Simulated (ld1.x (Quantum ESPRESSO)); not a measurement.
**Pseudopotential generation for Eu: PAW, PBEsol**

Task: generate the file, and judge it by its errors in other configurations, its logarithmic derivatives, its ghosts and its cutoff.

Method: ld1.x (Quantum ESPRESSO) 7.5, PBEsol, scalar-relativistic.

### 1 Settings

Typed settings, in words:

| Property | Result |
| --- | --- |
| element | europium (Eu, Z = 63) |
| type | PAW |
| frozen core | [Kr] 4d10 |
| valence charge | 17 |
| reference configuration | 4f7 5s2 5p6 5d0 6s1.75 6p0.25 |
| partial waves | 5s (bound): rcut 1.95, rcutus 2.15 bohr; 6s (bound): rcut 1.95, rcutus 2.15 bohr; 5p (bound): rcut 2.15, rcutus 2.55 bohr; 6p (bound): rcut 2.15, rcutus 2.55 bohr; 5d (bound, empty): rcut 3.50, rcutus 4.00 bohr; 5d channel at 0.55 Ry: rcut 3.50, rcutus 4.00 bohr; 4f (bound): rcut 0.75, rcutus 0.85 bohr; 4f channel at 0.25 Ry: rcut 0.75, rcutus 0.85 bohr |
| local potential | all-electron potential smoothed inside 2.90 bohr (lloc = -1) |
| core correction | Bessel-smoothed model core inside 0.80 bohr |
| augmentation charge | PSQ, inside the norm-conserving radii |

An earlier all-electron run gives the scale for the radii.

All-electron outer shells of the reference configuration (PBEsol, scalar-relativistic, ld1.x):

```tsv
shell	level (eV)	outermost node (bohr)	outermost maximum (bohr)
4p	-258.36	0.30	0.55
4d	-135.05	0.27	0.57
5s	-45.05	0.67	1.23
5p	-24.14	0.72	1.41
6s	-3.84	1.66	3.60
4f	-3.10	–	0.60
5d	-1.83	0.82	2.13
6p	-1.35	2.02	4.86
```

### 2 Generation

File Eu.in:

```
 &input
   title='Eu', zed=63., rel=1, dft='PBESOL', iswitch=3,
   config='[Xe] 4f7 5d0 6s1.75 6p0.25',
   nld=4, rlderiv=4.35, eminld=-5.0, emaxld=5.0, deld=0.02
 /
 &inputp
   pseudotype=3, lpaw=.true., tm=.true., lloc=-1, rcloc=2.90,
   nlcc=.true., new_core_ps=.true., rcore=0.80,
   which_augfun='PSQ', rmatch_augfun_nc=.true.,
   file_pseudopw='Eu.UPF', file_wfcaegen='ae.wfc', file_wfcncgen='nc.wfc', file_beta='beta', file_chi='chi', file_wfcusgen='us.wfc'
 /
8
5S  1  0   2.00   0.00  1.95  2.15  0.0
6S  2  0   1.75   0.00  1.95  2.15  0.0
5P  2  1   6.00   0.00  2.15  2.55  0.0
6P  3  1   0.25   0.00  2.15  2.55  0.0
5D  3  2   0.00   0.00  3.50  4.00  0.0
5D  3  2   0.00   0.55  3.50  4.00  0.0
4F  4  3   7.00   0.00  0.75  0.85  0.0
4F  4  3   0.00   0.25  0.75  0.85  0.0
 &test
   configts(1)='4f7 5s2 5p6 5d0 6s1.75 6p0.25'
 /
```

On the command line:

```bash
$ ld1.x < Eu.in > Eu.out
```

What the program wrote to Eu.out (without the banner and most projector matrices):

```text
     Program LD1 v.7.5
     --------------------------- All-electron run ----------------------------

     Eu
     scalar relativistic calculation

     atomic number is 63.00
     dft =PBESOL   lsd =0 sic =0 latt =0  beta=0.20 tr2=1.0E-14
     Exchange-correlation= PBESOL
                           (   1   4  10   8   0   0   0)
     mesh =1261 r(mesh) = 100.16965 a.u. xmin = -7.00 dx = 0.01250
     1 Ry =  13.60569312 eV, c = 137.03599908

     n l     nl                  e(Ry)          e(Ha)          e(eV)
     1 0     1S 1( 2.00)     -3553.7561     -1776.8780    -48351.3144
     2 0     2S 1( 2.00)      -583.6144      -291.8072     -7940.4789
     2 1     2P 1( 6.00)      -520.0288      -260.0144     -7075.3524
     3 0     3S 1( 2.00)      -128.4292       -64.2146     -1747.3684
     3 1     3P 1( 6.00)      -108.6445       -54.3222     -1478.1837
     4 0     4S 1( 2.00)       -25.4977       -12.7489      -346.9139
     4 1     4P 1( 6.00)       -18.9894        -9.4947      -258.3634
     3 2     3D 1(10.00)       -82.1874       -41.0937     -1118.2166
     5 0     5S 1( 2.00)        -3.3113        -1.6556       -45.0521
     5 1     5P 1( 6.00)        -1.7745        -0.8872       -24.1430
     4 2     4D 1(10.00)        -9.9261        -4.9631      -135.0521
     4 3     4F 1( 7.00)        -0.2277        -0.1138        -3.0979
     5 2     5D 1( 0.00)        -0.1346        -0.0673        -1.8319
     6 0     6S 1( 1.75)        -0.2820        -0.1410        -3.8371
     6 1     6P 1( 0.25)        -0.0990        -0.0495        -1.3467

     final scf error:  8.1E-15 reached in  30 iterations

     Etot =  -21680.564897 Ry,  -10840.282449 Ha, -294979.112724 eV

     Ekin =   23227.251142 Ry,   11613.625571 Ha,  316022.851133 eV
     Encl =  -52853.462484 Ry,  -26426.731242 Ha, -719107.991052 eV
     Eh   =    8422.068871 Ry,    4211.034435 Ha,  114588.084518 eV
     Exc  =    -476.422426 Ry,    -238.211213 Ha,   -6482.057324 eV

     normalization and overlap integrals

     s(1S/1S) =  1.000000  <r> =   0.0223  <r2> =    0.0007  r(max) =   0.0142
     s(2S/2S) =  1.000000  <r> =   0.0951  <r2> =    0.0107  r(max) =   0.0806
     s(2P/2P) =  1.000000  <r> =   0.0839  <r2> =    0.0086  r(max) =   0.0652
     s(3S/3S) =  1.000000  <r> =   0.2497  <r2> =    0.0712  r(max) =   0.2304
     s(3P/3P) =  1.000000  <r> =   0.2481  <r2> =    0.0713  r(max) =   0.2247
     s(4S/4S) =  1.000000  <r> =   0.5662  <r2> =    0.3618  r(max) =   0.5256
     s(4P/4P) =  1.000000  <r> =   0.5996  <r2> =    0.4089  r(max) =   0.5526
     s(3D/3D) =  1.000000  <r> =   0.2260  <r2> =    0.0600  r(max) =   0.1839
     s(5S/5S) =  1.000000  <r> =   1.3803  <r2> =    2.1455  r(max) =   1.2298
     s(5P/5P) =  1.000000  <r> =   1.6293  <r2> =    3.0239  r(max) =   1.4111
     s(4D/4D) =  1.000000  <r> =   0.6543  <r2> =    0.4971  r(max) =   0.5737
     s(4F/4F) =  1.000000  <r> =   0.9759  <r2> =    1.3391  r(max) =   0.5956
     s(5D/5D) =  1.000000  <r> =   3.2878  <r2> =   13.6437  r(max) =   2.1316
     s(6S/6S) =  1.000000  <r> =   4.2271  <r2> =   20.3049  r(max) =   3.6034
     s(6P/6P) =  1.000000  <r> =   5.9162  <r2> =   40.3322  r(max) =   4.8640

     ------------------------ End of All-electron run ------------------------

     --------------------- Generating PAW atomic setup --------------------

      Generating local potential from pseudized AE potential:
      Matching radius rcloc =   2.9000

      Local pseudo, rcloc= 2.877 Estimated cut-off energy=     2.99 Ry

      Computing core charge for nlcc:

       r > 0.80 : true rho core
      Core charge pseudized with two Bessel functions
      Integrated core pseudo-charge :  26.95
      Wfc-us  5S rcutus= 2.132  Estimated cut-off energy=    12.00 Ry
      Wfc-us  6S rcutus= 2.132  Estimated cut-off energy=    23.90 Ry
      Wfc-us  5P rcutus= 2.539  Estimated cut-off energy=    13.20 Ry
      Wfc-us  6P rcutus= 2.539  Estimated cut-off energy=    24.25 Ry
      Wfc-us  5D rcutus= 3.982  Estimated cut-off energy=     7.26 Ry
      Wfc-us  5D rcutus= 3.982  Estimated cut-off energy=    13.53 Ry
      Wfc-us  4F rcutus= 0.845  Estimated cut-off energy=   217.01 Ry
      Wfc-us  4F rcutus= 0.845  Estimated cut-off energy=   218.73 Ry

     Required augmentation: PSQ   radius:    4.000000

     Q pseudized with Bessel functions
     Expected ecutrho=     955.4534 due to l1=  3   l2=  3

     Estimated PAW energy = -634.411748 Ryd

     The PAW screened D coefficients
     1.30993     0.71372     0.00000     0.00000     0.00000     0.00000
     0.00000     0.00000
     0.71372     0.22143     0.00000     0.00000     0.00000     0.00000
     0.00000     0.00000
     0.00000     0.00000    -0.83252    -0.02365     0.00000     0.00000
     0.00000     0.00000
     0.00000     0.00000    -0.02365    -0.09012     0.00000     0.00000
     0.00000     0.00000
     0.00000     0.00000     0.00000     0.00000    -0.13141     0.01741
     0.00000     0.00000
     0.00000     0.00000     0.00000     0.00000     0.01741    -0.49410
     0.00000     0.00000
     0.00000     0.00000     0.00000     0.00000     0.00000     0.00000
   -15.95308   -10.73771
     0.00000     0.00000     0.00000     0.00000     0.00000     0.00000
   -10.73771    -7.27000

     The PAW descreened D coefficients (US)
    -1.15395    -0.56179     0.00000     0.00000     0.00000     0.00000
     0.00000     0.00000
    -0.56179    -0.29728     0.00000     0.00000     0.00000     0.00000
     0.00000     0.00000
     0.00000     0.00000     2.34855    -0.36641     0.00000     0.00000
     0.00000     0.00000
     0.00000     0.00000    -0.36641    -0.56093     0.00000     0.00000
     0.00000     0.00000
     0.00000     0.00000     0.00000     0.00000     0.59535     1.02093
     0.00000     0.00000
     0.00000     0.00000     0.00000     0.00000     1.02093    -3.93220
     0.00000     0.00000
     0.00000     0.00000     0.00000     0.00000     0.00000     0.00000
   -13.45192    -9.02505
     0.00000     0.00000     0.00000     0.00000     0.00000     0.00000
    -9.02505    -6.09197

     ------------------- End of pseudopotential generation -------------------

     [... the all-electron block is printed once more ...]


     Computing logarithmic derivative in   4.37381
     Computing logarithmic derivative in   4.37381
     Computing the partial wave expansion
     R is outside the sphere for l=    0 j= 0.00
     R is outside the sphere for l=    0 j= 0.00
     R is outside the sphere for l=    1 j= 0.00
     R is outside the sphere for l=    1 j= 0.00
     R is outside the sphere for l=    2 j= 0.00
     R is outside the sphere for l=    2 j= 0.00
     R is outside the sphere for l=    3 j= 0.00
     R is outside the sphere for l=    3 j= 0.00

     ---------------------- Testing the pseudopotential ----------------------

     Eu
     scalar relativistic calculation

     atomic number is 63.00   valence charge is 17.00
     dft = SLA  PW   PSX  PSC   lsd =0 sic =0 latt =0  beta=0.20 tr2=1.0E-14
     mesh =1261 r(mesh) = 100.16965 xmin = -7.00 dx = 0.01250

     n l     nl             e AE (Ry)        e PS (Ry)    De AE-PS (Ry)
     4 3     4F   1( 7.00)       -0.22769       -0.22774        0.00005
     1 0     5S   1( 2.00)       -3.31127       -3.31131        0.00004
     2 1     5P   1( 6.00)       -1.77448       -1.77451        0.00003
     3 2     5D   1( 0.00)       -0.13464       -0.13466        0.00002
     2 0     6S   1( 1.75)       -0.28202       -0.28204        0.00002
     3 1     6P   1( 0.25)       -0.09898       -0.09899        0.00001

     eps = 1.7E-16  iter = 11

     Etot =  -21680.564897 Ry,  -10840.282449 Ha, -294979.112724 eV
     Etotps =  -634.411753 Ry,    -317.205877 Ha,   -8631.611630 eV

     Ekin =     370.200416 Ry,     185.100208 Ha,    5036.833257 eV
     Encl =    -705.099370 Ry,    -352.549685 Ha,   -9593.365651 eV
     Ehrt =     176.909546 Ry,      88.454773 Ha,    2406.976998 eV
     Ecxc =    -476.422346 Ry,    -238.211173 Ha,   -6482.056233 eV
     (Ecc =     -97.967913 Ry,     -48.983956 Ha,   -1332.921355 eV)

     ---------------------- End of pseudopotential test ----------------------
```

It took 4.2 s on 1 thread of Neoverse-N1, shared host. (Generation and the later configuration tests together.)

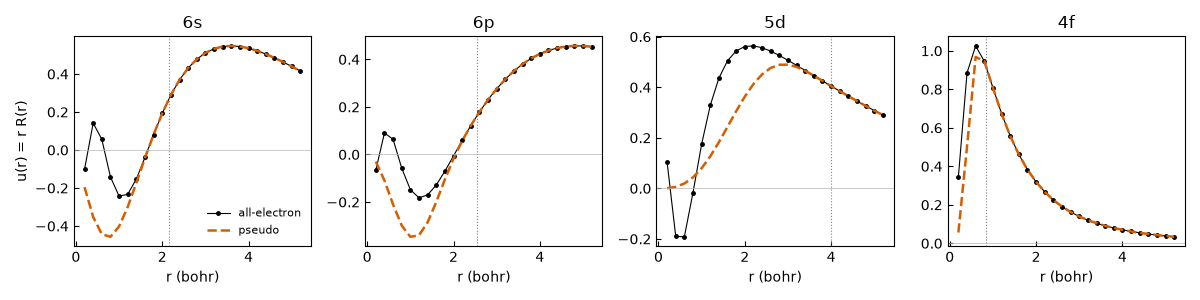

All-electron and pseudo partial waves (6s, 6p, 5d, 4f), with the matching radii dotted. The curves join 26 sampled radii, too few to resolve the innermost nodes.

[end of part 1 of 2]
